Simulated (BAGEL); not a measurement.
# CH6FNSi (SMILES CN[SiH2]F), step by step

Aim: a single-point energy (HF/def2-SV(P)), then the energy (NEVPT2(2,2)/def2-SV(P)), then a single-point energy (CASPT2(2,2)/def2-SV(P)) of CH6FNSi. 

The calculation is run with BAGEL 1.2.2.

2 further runs of the same task are left out: 2 set aside as unsound or not needed.

## Step 1: Starting point

CH6FNSi has 10 atoms, charge 0, and is taken as a singlet. SMILES: `CN[SiH2]F`. The C1–N2 distance was set to 1.956 Å, away from the relaxed value.

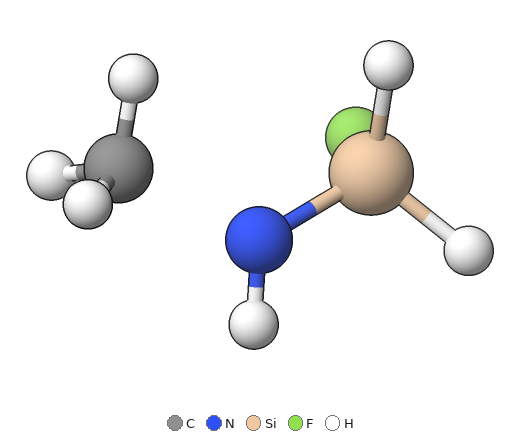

The structure, seen from a chosen angle (carbon grey, nitrogen blue, silicon light orange, fluorine green, hydrogen white).

## Step 2: The energy at HF/def2-SV(P) (density fitting with svp-jkfit) (run 1)

File job.json:

```json
{ "bagel" : [

{
  "title" : "molecule",
  "basis" : "def2-sv_p_.json",
  "df_basis" : "svp-jkfit",
  "angstrom" : false,
  "geometry" : [
    { "atom" : "C", "xyz" : [ -1.83115028,  2.23864705, -2.03582652 ] },
    { "atom" : "N", "xyz" : [ -0.96224854, -0.14815453,  0.64817606 ] },
    { "atom" : "Si", "xyz" : [  1.93848106, -1.39915322,  1.15443369 ] },
    { "atom" : "F", "xyz" : [  2.73046528, -3.59860546, -0.78121278 ] },
    { "atom" : "H", "xyz" : [ -2.70174711,  1.32477549, -3.67724263 ] },
    { "atom" : "H", "xyz" : [ -3.12032145,  3.69959431, -1.34626546 ] },
    { "atom" : "H", "xyz" : [ -0.11981431,  3.18993518, -2.69004970 ] },
    { "atom" : "H", "xyz" : [ -2.47043896, -0.97963402,  1.45981343 ] },
    { "atom" : "H", "xyz" : [  1.94358332, -2.56284657,  3.69781608 ] },
    { "atom" : "H", "xyz" : [  3.84880520,  0.61359407,  0.79292908 ] }
  ]
},
{ "title" : "hf" },
{ "title" : "print", "file" : "orbitals.molden", "orbitals" : true }

]}
```

The basis set def2-SV(P) is read from a file made from the Basis Set Exchange's data (not shown).

The run is started by

```
$ BAGEL_NUM_THREADS=1 BAGEL job.json > job.out
```

Log:

```text
* using 1 threads per process

  ===============================================================
  ===============================================================

  *** Geometry ***

  { "atom" : "C", "xyz" : [     -1.831150,      2.238647,     -2.035827 ] },
  { "atom" : "N", "xyz" : [     -0.962249,     -0.148155,      0.648176 ] },
  { "atom" : "Si", "xyz" : [      1.938481,     -1.399153,      1.154434 ] },
  { "atom" : "F", "xyz" : [      2.730465,     -3.598605,     -0.781213 ] },
  { "atom" : "H", "xyz" : [     -2.701747,      1.324775,     -3.677243 ] },
  { "atom" : "H", "xyz" : [     -3.120321,      3.699594,     -1.346265 ] },
  { "atom" : "H", "xyz" : [     -0.119814,      3.189935,     -2.690050 ] },
  { "atom" : "H", "xyz" : [     -2.470439,     -0.979634,      1.459813 ] },
  { "atom" : "H", "xyz" : [      1.943583,     -2.562847,      3.697816 ] },
  { "atom" : "H", "xyz" : [      3.848805,      0.613594,      0.792929 ] },

  Number of auxiliary basis functions:      465

  Since a DF basis is specified, we compute 2- and 3-index integrals:
    o Being stored without compression. Storage requirement is 0.019 GB

  Number of basis functions:       72
  Number of electrons      :       42

    * METHOD: MOLECULE                             0.20

  *** RHF ***

  === Nuclear Repulsion ===
   169.3407552425

      * DIIS with orbital gradients will be used.

  === RHF iteration (def2-sv_p_.json) ===
      0       -483.71226847          0.02100236           0.05
      1       -483.85402541          0.01268027           0.05
      2       -483.91704288          0.00157326           0.05
      3       -483.91839537          0.00049527           0.05
      4       -483.91851312          0.00010276           0.05
      5       -483.91851880          0.00003775           0.05
      6       -483.91851969          0.00001493           0.05
      7       -483.91851994          0.00000377           0.05
      8       -483.91851996          0.00000168           0.05
      9       -483.91851996          0.00000092           0.05
     10       -483.91851997          0.00000031           0.05
     11       -483.91851997          0.00000013           0.05
     12       -483.91851997          0.00000004           0.05
     13       -483.91851997          0.00000001           0.05
     14       -483.91851997          0.00000001           0.05
    * SCF iteration converged.

    * Permanent dipole moment:
           (    0.877607,    -0.900212,     0.228355) a.u.

    * METHOD: HF                                   0.93

    * METHOD: PRINT                                0.01

  ===============================================================
```

Run time: 1.3 s. Hardware: 1 thread of Arm Neoverse V1, shared host; peak memory 0.15 GiB.

## Step 3: A single-point energy at NEVPT2(2,2)/def2-SV(P) (density fitting with svp-jkfit) (run 2)

File nevpt2.json:

```json
{ "bagel" : [

{
  "title" : "molecule",
  "basis" : "def2-sv_p_.json",
  "df_basis" : "svp-jkfit",
  "angstrom" : false,
  "geometry" : [
    { "atom" : "C", "xyz" : [    -1.83115028,     2.23864705,    -2.03582652 ] },
    { "atom" : "N", "xyz" : [    -0.96224854,    -0.14815453,     0.64817606 ] },
    { "atom" : "Si", "xyz" : [     1.93848106,    -1.39915322,     1.15443369 ] },
    { "atom" : "F", "xyz" : [     2.73046528,    -3.59860546,    -0.78121278 ] },
    { "atom" : "H", "xyz" : [    -2.70174711,     1.32477549,    -3.67724263 ] },
    { "atom" : "H", "xyz" : [    -3.12032145,     3.69959431,    -1.34626546 ] },
    { "atom" : "H", "xyz" : [    -0.11981431,     3.18993518,    -2.69004970 ] },
    { "atom" : "H", "xyz" : [    -2.47043896,    -0.97963402,     1.45981343 ] },
    { "atom" : "H", "xyz" : [     1.94358332,    -2.56284657,     3.69781608 ] },
    { "atom" : "H", "xyz" : [     3.84880520,     0.61359407,     0.79292908 ] }
  ]
},

{
  "title" : "hf"
},

{
  "title" : "nevpt2",
  "nstate" : 1,
  "nact" : 2,
  "nclosed" : 20,
  "active" : [20, 22],
  "maxiter" : 200,
  "natocc" : true,
  "ncore" : 8
},

{
  "title" : "print",
  "file" : "orbitals.molden",
  "orbitals" : true
}

]}
```

The basis set def2-SV(P) is read from a file made from the Basis Set Exchange's data (not shown).

The run is started by

```
$ BAGEL_NUM_THREADS=1 BAGEL nevpt2.json > nevpt2.out
```

Log:

```text
* using 1 threads per process

  ===============================================================
  ===============================================================

  *** Geometry ***

  { "atom" : "C", "xyz" : [     -1.831150,      2.238647,     -2.035827 ] },
  { "atom" : "N", "xyz" : [     -0.962249,     -0.148155,      0.648176 ] },
  { "atom" : "Si", "xyz" : [      1.938481,     -1.399153,      1.154434 ] },
  { "atom" : "F", "xyz" : [      2.730465,     -3.598605,     -0.781213 ] },
  { "atom" : "H", "xyz" : [     -2.701747,      1.324775,     -3.677243 ] },
  { "atom" : "H", "xyz" : [     -3.120321,      3.699594,     -1.346265 ] },
  { "atom" : "H", "xyz" : [     -0.119814,      3.189935,     -2.690050 ] },
  { "atom" : "H", "xyz" : [     -2.470439,     -0.979634,      1.459813 ] },
  { "atom" : "H", "xyz" : [      1.943583,     -2.562847,      3.697816 ] },
  { "atom" : "H", "xyz" : [      3.848805,      0.613594,      0.792929 ] },

  Number of auxiliary basis functions:      465

  Since a DF basis is specified, we compute 2- and 3-index integrals:
    o Being stored without compression. Storage requirement is 0.019 GB

  Number of basis functions:       72
  Number of electrons      :       42

    * METHOD: MOLECULE                             0.20

  *** RHF ***

  === Nuclear Repulsion ===
   169.3407552425

      * DIIS with orbital gradients will be used.

  === RHF iteration (def2-sv_p_.json) ===
      0       -483.71226847          0.02100236           0.05
      1       -483.85402541          0.01268027           0.05
      2       -483.91704288          0.00157326           0.05
      3       -483.91839537          0.00049527           0.05
      4       -483.91851312          0.00010276           0.05
      5       -483.91851880          0.00003775           0.05
      6       -483.91851969          0.00001493           0.05
      7       -483.91851994          0.00000377           0.05
      8       -483.91851996          0.00000168           0.05
      9       -483.91851996          0.00000092           0.05
     10       -483.91851997          0.00000031           0.05
     11       -483.91851997          0.00000013           0.05
     12       -483.91851997          0.00000004           0.05
     13       -483.91851997          0.00000001           0.05
     14       -483.91851997          0.00000001           0.05
    * SCF iteration converged.

    * Permanent dipole moment:
           (    0.877607,    -0.900212,     0.228355) a.u.

    * METHOD: HF                                   0.94

    * freezing 8 orbitals
  ---------------------------
      CASSCF calculation
  ---------------------------

    ==== Active orbitals : =====
         Orbital 20
         Orbital 22
    ============================

    * nstate   :      1
    * nclosed  :     20
    * nact     :      2
    * nvirt    :     50
  === CASSCF iteration (def2-sv_p_.json) ===

    * Using the second-order algorithm

      0  0      -483.92010528     3.97e-04      0.02

      1  0      -483.94990347     2.79e-03      0.24

      2  0      -483.95311520     5.68e-04      0.29

      3  0      -483.95322237     2.45e-04      0.30

      4  0      -483.95323311     9.62e-05      0.31

      5  0      -483.95323456     3.67e-05      0.31

      6  0      -483.95323476     1.38e-05      0.31

      7  0      -483.95323479     5.20e-06      0.31

      8  0      -483.95323479     1.95e-06      0.31

      9  0      -483.95323479     7.33e-07      0.29

     10  0      -483.95323479     2.75e-07      0.28

     11  0      -483.95323479     1.03e-07      0.27

     12  0      -483.95323479     3.87e-08      0.26

     13  0      -483.95323479     1.45e-08      0.25

     14  0      -483.95323479     5.44e-09      0.22

    * Second-order optimization converged. *

     guess   0:   closed 1.                   open ..

  === FCI iteration ===

      0  0      -483.91669597     9.00e-02      0.00
      1  0      -483.95277619     8.35e-03      0.00
      2  0 *    -483.95323479     1.06e-15      0.00

     * ci vector, state   0, <S^2> = 0.0000
       2.     0.9799203171
       .2    -0.1993894987

  === DF-NEVPT2 calculation ===

    * 3-index integral transformation done
    * assembly done

      NEVPT2 correlation energy:   -0.5268204159      0.13

          (+0)     -0.4297070975
          (+0)'    -0.0358352637
          (+1)     -0.0110972327
          (+1)'    -0.0000000000
          (+2)     -0.0007811984
          (-1)     -0.0457851093
          (-1)'     0.0000000000
          (-2)     -0.0036145142

      NEVPT2 total energy:       -484.4800552078

    * METHOD: NEVPT2                               4.33

    * METHOD: PRINT                                0.01

  ===============================================================
```

Run time: 5.7 s. Hardware: 1 thread of Arm Neoverse V1, shared host; peak memory 0.15 GiB.

## Step 4: A single-point energy at CASPT2(2,2)/def2-SV(P) (density fitting with svp-jkfit) (run 3)

File job.json:

```json
{ "bagel": [

{
  "title": "molecule",
  "basis": "def2-sv_p_.json",
  "df_basis": "svp-jkfit",
  "geometry": [
    { "atom": "C", "xyz": [    -1.83115028,     2.23864705,    -2.03582652 ] },
    { "atom": "N", "xyz": [    -0.96224854,    -0.14815453,     0.64817606 ] },
    { "atom": "Si", "xyz": [     1.93848106,    -1.39915322,     1.15443369 ] },
    { "atom": "F", "xyz": [     2.73046528,    -3.59860546,    -0.78121278 ] },
    { "atom": "H", "xyz": [    -2.70174711,     1.32477549,    -3.67724263 ] },
    { "atom": "H", "xyz": [    -3.12032145,     3.69959431,    -1.34626546 ] },
    { "atom": "H", "xyz": [    -0.11981431,     3.18993518,    -2.69004970 ] },
    { "atom": "H", "xyz": [    -2.47043896,    -0.97963402,     1.45981343 ] },
    { "atom": "H", "xyz": [     1.94358332,    -2.56284657,     3.69781608 ] },
    { "atom": "H", "xyz": [     3.84880520,     0.61359407,     0.79292908 ] }
  ]
},

{ "title": "hf" },

{ "title": "casscf", "nstate": 1, "nact": 2, "nclosed": 20, "nspin": 0, "active": [20, 22], "maxiter": 200, "natocc": true },

{ "title": "print", "file": "orbitals.molden", "orbitals": true },

{ "title": "smith", "method": "caspt2", "ms": true, "xms": true, "sssr": true, "shift": 0.2, "shift_imag": true, "ncore": 8 }

]}
```

The basis set def2-SV(P) is read from a file made from the Basis Set Exchange's data (not shown).

The run is started by

```
$ BAGEL_NUM_THREADS=1 BAGEL job.json > job.out
```

Log:

```text
* using 1 threads per process

  ===============================================================
  ===============================================================

  *** Geometry ***

  { "atom" : "C", "xyz" : [     -1.831150,      2.238647,     -2.035827 ] },
  { "atom" : "N", "xyz" : [     -0.962249,     -0.148155,      0.648176 ] },
  { "atom" : "Si", "xyz" : [      1.938481,     -1.399153,      1.154434 ] },
  { "atom" : "F", "xyz" : [      2.730465,     -3.598605,     -0.781213 ] },
  { "atom" : "H", "xyz" : [     -2.701747,      1.324775,     -3.677243 ] },
  { "atom" : "H", "xyz" : [     -3.120321,      3.699594,     -1.346265 ] },
  { "atom" : "H", "xyz" : [     -0.119814,      3.189935,     -2.690050 ] },
  { "atom" : "H", "xyz" : [     -2.470439,     -0.979634,      1.459813 ] },
  { "atom" : "H", "xyz" : [      1.943583,     -2.562847,      3.697816 ] },
  { "atom" : "H", "xyz" : [      3.848805,      0.613594,      0.792929 ] },

  Number of auxiliary basis functions:      465

  Since a DF basis is specified, we compute 2- and 3-index integrals:
    o Being stored without compression. Storage requirement is 0.019 GB

  Number of basis functions:       72
  Number of electrons      :       42

    * METHOD: MOLECULE                             0.20

  *** RHF ***

  === Nuclear Repulsion ===
   169.3407552425

      * DIIS with orbital gradients will be used.

  === RHF iteration (def2-sv_p_.json) ===
      0       -483.71226847          0.02100236           0.06
      1       -483.85402541          0.01268027           0.05
      2       -483.91704288          0.00157326           0.05
      3       -483.91839537          0.00049527           0.05
      4       -483.91851312          0.00010276           0.05
      5       -483.91851880          0.00003775           0.05
      6       -483.91851969          0.00001493           0.05
      7       -483.91851994          0.00000377           0.05
      8       -483.91851996          0.00000168           0.05
      9       -483.91851996          0.00000092           0.05
     10       -483.91851997          0.00000031           0.05
     11       -483.91851997          0.00000013           0.05
     12       -483.91851997          0.00000004           0.05
     13       -483.91851997          0.00000001           0.05
     14       -483.91851997          0.00000001           0.05
    * SCF iteration converged.

    * Permanent dipole moment:
           (    0.877607,    -0.900212,     0.228355) a.u.

    * METHOD: HF                                   0.93

  ---------------------------
      CASSCF calculation
  ---------------------------

    ==== Active orbitals : =====
         Orbital 20
         Orbital 22
    ============================

    * nstate   :      1
    * nclosed  :     20
    * nact     :      2
    * nvirt    :     50
  === CASSCF iteration (def2-sv_p_.json) ===

    * Using the second-order algorithm

      0  0      -483.92010528     3.97e-04      0.02

      1  0      -483.94990347     2.79e-03      0.24

      2  0      -483.95311520     5.68e-04      0.29

      3  0      -483.95322237     2.45e-04      0.30

      4  0      -483.95323311     9.62e-05      0.31

      5  0      -483.95323456     3.67e-05      0.32

      6  0      -483.95323476     1.38e-05      0.31

      7  0      -483.95323479     5.20e-06      0.32

      8  0      -483.95323479     1.95e-06      0.31

      9  0      -483.95323479     7.33e-07      0.31

     10  0      -483.95323479     2.75e-07      0.29

     11  0      -483.95323479     1.03e-07      0.27

     12  0      -483.95323479     3.87e-08      0.27

     13  0      -483.95323479     1.45e-08      0.24

     14  0      -483.95323479     5.44e-09      0.22

    * Second-order optimization converged. *

     guess   0:   closed 1.                   open ..

  === FCI iteration ===

      0  0      -483.91669597     9.00e-02      0.00
      1  0      -483.95277619     8.35e-03      0.00
      2  0 *    -483.95323479     1.06e-15      0.00

     * ci vector, state   0, <S^2> = 0.0000
       2.     0.9799203171
       .2    -0.1993894987

    * METHOD: CASSCF                               4.15

    * METHOD: PRINT                                0.01

  === SMITH program ===

    * freezing 8 orbitals

    * Approximate memory requirement for SMITH calulation per MPI process:
      o Storage requirement for T-amplitude, lambda, and residual is 0.01 GB
      o Storage requirement for MO integrals is 0.00 GB
    * Calculating and saving rdm4f

    * Zeroth order energy : state  0       -0.9526412742

    * CASPT2 iteration is performed using orthogonal basis

      -------------------------------------------  CASPT2 iteration  ---------------------------------------------------
       #      aibj      arbs      arbi      airj      risj      airs      arst      rist         Etot      error   time
      ------------------------------------------------------------------------------------------------------------------

       0  -0.42907  -0.00428  -0.04669  -0.01181  -0.00113  -0.03234  -0.00000  -0.00000   -0.5253087  0.0018035   0.07
       1  -0.42923  -0.00432  -0.04689  -0.01194  -0.00119  -0.03291  -0.00000  -0.00000   -0.5264757  0.0002691   0.06
       2  -0.42924  -0.00432  -0.04688  -0.01195  -0.00119  -0.03293  -0.00000  -0.00000   -0.5265088  0.0000468   0.06
       3  -0.42924  -0.00432  -0.04688  -0.01194  -0.00119  -0.03293  -0.00000  -0.00000   -0.5265095  0.0000086   0.06
       4  -0.42924  -0.00432  -0.04688  -0.01194  -0.00119  -0.03293  -0.00000  -0.00000   -0.5265096  0.0000016   0.06
       5  -0.42924  -0.00432  -0.04688  -0.01194  -0.00119  -0.03293  -0.00000  -0.00000   -0.5265096  0.0000003   0.06

      ------------------------------------------------------------------------------------------------------------------

    * CASPT2 energy : state  0     -484.4820159234
        w/o shift correction       -484.4797443652
        reference weight              0.8639348123

    * METHOD: SMITH                                0.55

  ===============================================================
```

It took 6 s on 1 thread of Arm Neoverse V1, shared host; peak memory 0.15 GiB.

## Step 5: What came out

| quantity | value |
| --- | --- |
| run 1, HF/def2-SV(P): total energy | -483.91852 Eh |
| run 1, HF/def2-SV(P): dipole moment | 3.25 D |
| run 1, HF/def2-SV(P): HOMO energy | -10.94 eV |
| run 1, HF/def2-SV(P): LUMO energy | 3.47 eV |
| run 1, HF/def2-SV(P): HOMO–LUMO gap | 14.41 eV |
| run 2, NEVPT2(2,2)/def2-SV(P): total energy | -484.48006 Eh |
| run 3, CASPT2(2,2)/def2-SV(P): total energy | -484.48202 Eh |
